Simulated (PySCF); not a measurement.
## C₂H₂F₂ (charge +1): EPR calculation

System: C₂H₂F₂, charge +1, multiplicity 2, SMILES [CH2+][C](F)F.
Method: UKS B3LYP, pcH-1 on C F H, non-relativistic, mean-field spin-orbit, GIAO (PySCF 2.14.0).

It belongs to a series of runs on one base structure; here: electron removed.

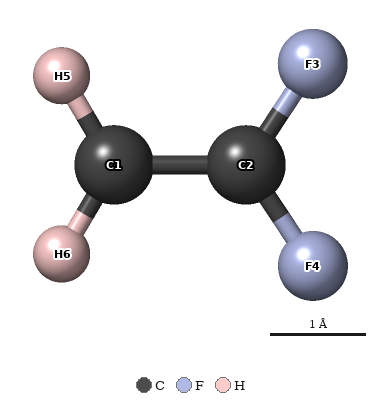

*The input geometry (ball-and-stick view, seen on its broad side; atoms are numbered from 1 in the order of the input).*

Bond lengths as drawn: C–C 1.39 Å, C–F 1.28 Å and C–H 1.09 Å.

**Input file**
```
{"job": {"kind": "epr", "basis": "pcH-1"}, "charge": 1, "multiplicity": 2}
C     -0.739859    -0.078088    -0.018654
C      0.640802     0.067627     0.010318
F      1.228453     1.200162    -0.024442
F      1.452012    -0.915685     0.074291
H     -1.386709     0.797500    -0.071428
H     -1.191576    -1.069526     0.008340
```

The first line tells a small driver script what to run in PySCF; the rest is the geometry in Å.

Run on 1 CPU thread, shared host.

Command:
```bash
OMP_NUM_THREADS=1 python <driver script> task.json out
```

**The program's output**
```
UKS, coarse grid
  cycle   1  E = -276.60311557  |g| = 5.25e-01
  cycle   2  E = -276.43543756  |g| = 9.27e-01
  cycle   3  E = -276.70715276  |g| = 7.86e-02
  cycle   4  E = -276.70879284  |g| = 2.72e-02
  cycle   5  E = -276.70903662  |g| = 8.39e-03
  cycle   6  E = -276.70907070  |g| = 1.46e-03
  cycle   7  E = -276.70907245  |g| = 3.72e-04
UKS, final grid
  cycle   1  E = -276.70908916  |g| = 3.00e-04
  cycle   2  E = -276.70908914  |g| = 4.55e-04
  cycle   3  E = -276.70908921  |g| = 6.91e-05
  cycle   4  E = -276.70908921  |g| = 3.28e-05
  cycle   5  E = -276.70908921  |g| = 2.40e-05
internal stability: stable
E = -276.70908921 Eh   <S^2> = 0.7519 (exact 0.7500)
g shifts (ppm)      1          2          3
  rmc          -200       -200       -200
  gc             -2         48         46
  oz_so         -57       1898       3340
  total        -259       1747       3186
hyperfine (MHz)  atom isotope    a_iso     a_fc   dipolar eigenvalues
    0   13C      53.44      53.44    -59.15    -58.20    117.36
    1   13C     -13.12     -13.12    -25.43    -19.42     44.86
    2   19F      67.10      67.10   -172.10   -168.41    340.51
    3   19F      66.99      66.99   -171.74   -168.09    339.83
    4    1H     -49.96     -49.96    -26.24     -5.19     31.43
    5    1H     -49.95     -49.95    -26.25     -5.19     31.44
```

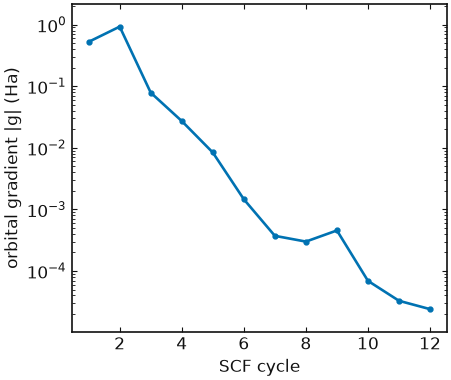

*Convergence of the self-consistent field: orbital gradient |g| against the SCF cycle.*

All cycles printed in the log are drawn one after another.

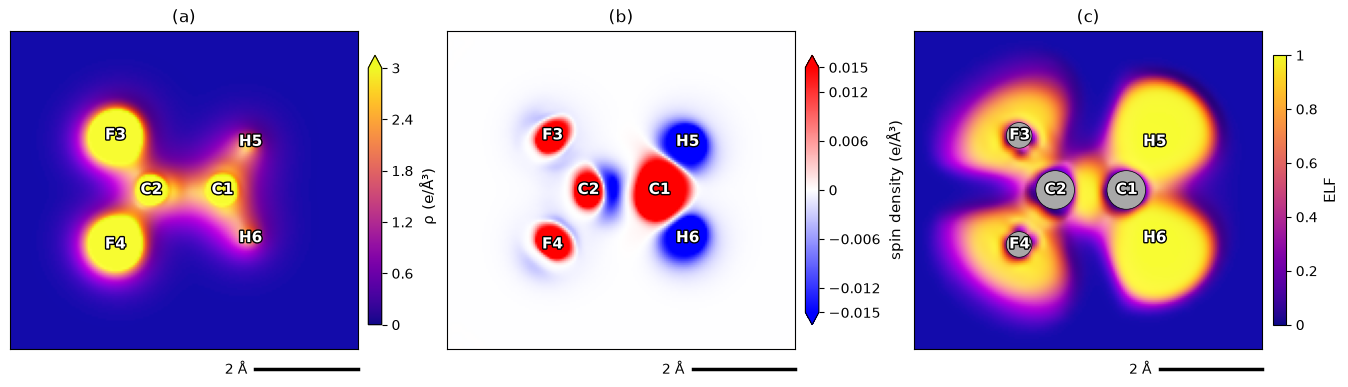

*(a) total electron density; (b) spin density (α minus β); (c) ELF on the molecular plane. Grey discs, where drawn, cover atomic cores.*

The unpaired spin (1 electron) lies mostly on C1 (about 0.6), C2 (about 0.2), F3 (about 0.1) and F4 (about 0.1), in electrons by Hirshfeld's partition.

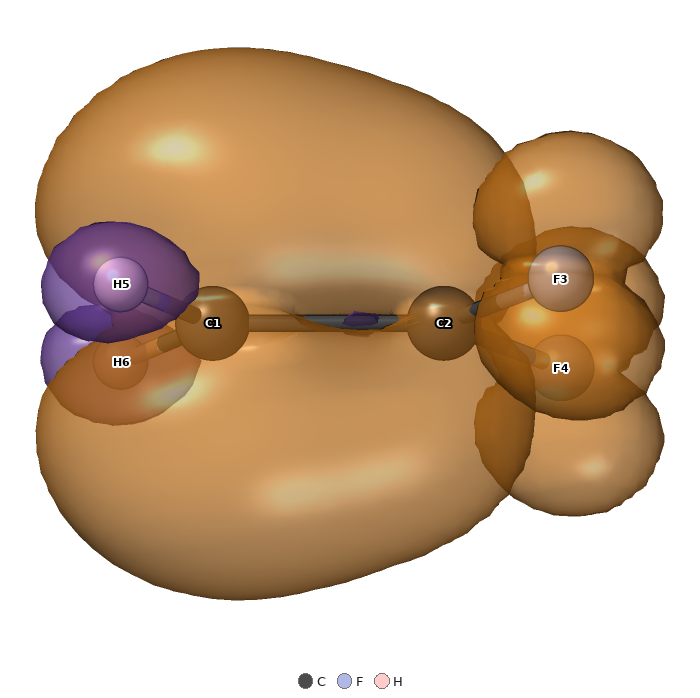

*Isosurfaces of the spin density at +0.01 (orange) and −0.01 e/Å³ (purple), seen from the side.*

The unpaired spin (1 electron) lies mostly on C1 (about 0.6), C2 (about 0.2), F3 (about 0.1) and F4 (about 0.1), in electrons by Hirshfeld's partition.

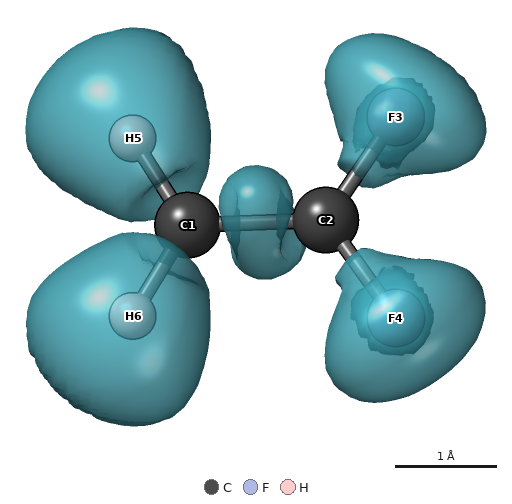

*Isosurface of the electron localisation function at 0.75 (cyan), seen at a tilt. Only the valence region is drawn (cores and ρ < 0.01 e/Å³ removed).*

Values along some short contacts: C–F (1.28 Å): the ELF peaks at about 0.85 between the atoms, which marks a polar covalent bond.

**Summary**

```tsv
quantity	value
outcome	converged
total energy	−276.709089 hartree
⟨S²⟩	0.752
isotropic g	2.0039
wall time	19 s
peak memory	0.38 GiB
```

Hardware used: one thread of Arm Neoverse V1. The machine was shared with other jobs.
